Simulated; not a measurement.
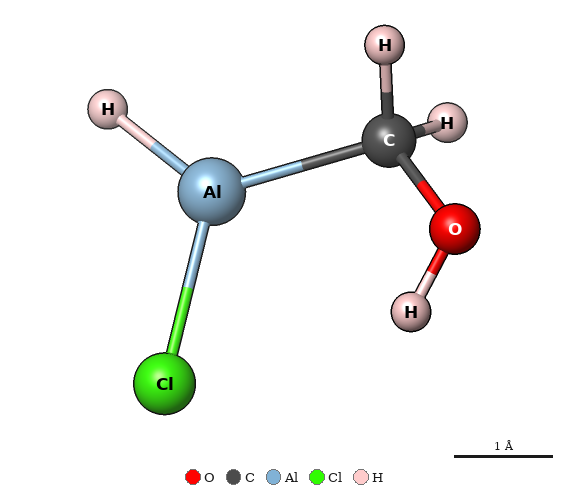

The picture shows the input geometry.

Input:

```yaml
crystal:
  periodic: [false, false, false]
  atoms:
    - {symbol: O, position_ang: [-0.021106, 1.628492, -0.438203]}
    - {symbol: C, position_ang: [0.383518, 0.618204, 0.473828]}
    - {symbol: Al, position_ang: [-0.069665, -1.218361, -0.046347]}
    - {symbol: Cl, position_ang: [-1.337056, -1.304324, -1.729404]}
    - {symbol: H, position_ang: [-0.675113, 1.268998, -1.043269]}
    - {symbol: H, position_ang: [-0.031103, 0.821972, 1.475150]}
    - {symbol: H, position_ang: [1.472278, 0.691667, 0.604121]}
    - {symbol: H, position_ang: [0.370546, -2.563649, 0.648324]}
basis:
  gaussian: {orbitals: "6-31G*"}
hamiltonian: {xc: {name: BLYP}, dispersion: d4}
md: {timestep: 1 fs, n_steps: 30, ensemble: nve, temperature: 300, initial_velocities: maxwell_boltzmann, seed: 206}
```

Command:

```sh
dft run in.yaml --threads 2 --pin off --events-out ev --progress --plain --max-ram 4352MiB
```

Result (its end):

```
mean field -22267.51213548 eV, -818.3159775169 hartree, gradient 1.6e-5 eV, S^2 0.000000; 1 other end points of the search recorded, 0 dependent functions left out
the calculation of the forces begins
reference -22267.51246385 eV, -818.3159895843 hartree; 24, 24 occupied and 52, 52 virtual orbitals, 913 factors
md step    30: t =    30.00 fs  T =   124.4 K  F+E_penalty+E_count = -22267.82631207 eV  E_kin = 0.096462 eV  conserved = -22267.72984987 eV  (27 SCF iters, 3 dispersion substeps)
Total energy: -22267.82664044 eV, -818.3275353611 hartree
Atom 0 at    -0.035014     1.696171    -0.477750 Å, force     0.331926    -0.331810    -0.026216 eV/Å
Atom 1 at     0.398410     0.643501     0.426057 Å, force    -0.034063    -0.042146     0.439614 eV/Å
Atom 2 at    -0.051233    -1.304047    -0.000066 Å, force    -0.539551     0.270838    -0.453251 eV/Å
Atom 3 at    -1.333513    -1.291976    -1.751202 Å, force     0.147560    -0.228363     0.213187 eV/Å
Atom 4 at    -0.991232     1.859391    -0.348438 Å, force    -0.063072    -0.273106     0.030302 eV/Å
Atom 5 at    -0.042237     0.809509     1.448578 Å, force     0.461643     0.063965    -0.179738 eV/Å
Atom 6 at     1.506251     0.752341     0.499283 Å, force    -0.408713     0.083153     0.175830 eV/Å
Atom 7 at     0.089143    -2.718582     0.809591 Å, force     0.104270     0.457469    -0.199727 eV/Å
Dipole moment:     0.135968     0.015399     0.559177 e Å
```

Self-consistency was reached.

Timing: the run behind this (8 atoms in its input) took 32 s of wall time on 2 threads of Intel Xeon at 2.6 GHz. The host was shared, and the program was a development build.
